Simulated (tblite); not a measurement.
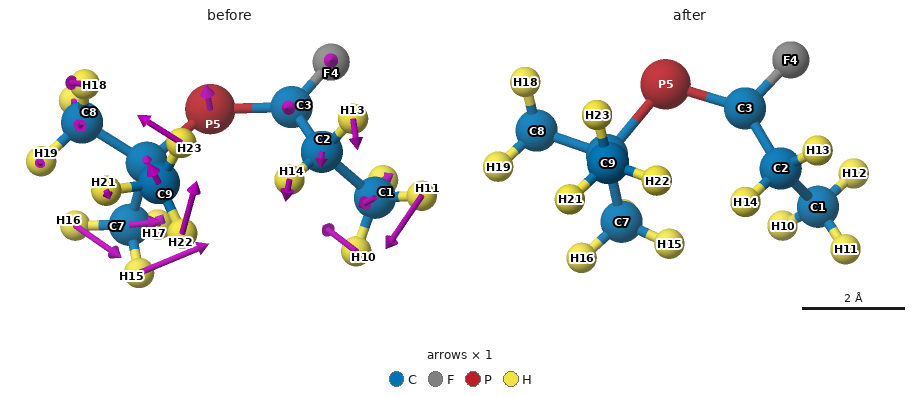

The structure of C7H14FP before (left) and after (right) a relaxation, at one scale. The purple arrows give the displacements, at their true length.

The picture is a ball-and-stick view, seen face on.

The calculation used tblite, GFN2-xTB geometry optimisation, gas phase. 

**Describe what moved and what it gained.**

Over 181 geometry steps the energy falls by 38.2 kcal/mol. The largest move after the best rigid fit is that of an H atom, 1.51 Å. Largest moves by element: H 1.51 Å, F 0.74 Å, C 0.69 Å, P 0.61 Å. Some distances before and after: C–P 1.822 → 1.904 Å, C–H 1.143 → 1.089 Å, C–P 1.634 → 1.680 Å, C–C 1.458 → 1.493 Å. Among the angles between lasting bonds that change: C–P–C 128.5° → 107.5°, C–C–P 120.2° → 138.4°, C–C–F 119.9° → 110.1°. Among other motions, groups turn about C–C by about 50°, C–C by about 45°, C–P by about 35°. Cost: 1.6 s on 1 thread of Arm Neoverse V1, on a shared host.
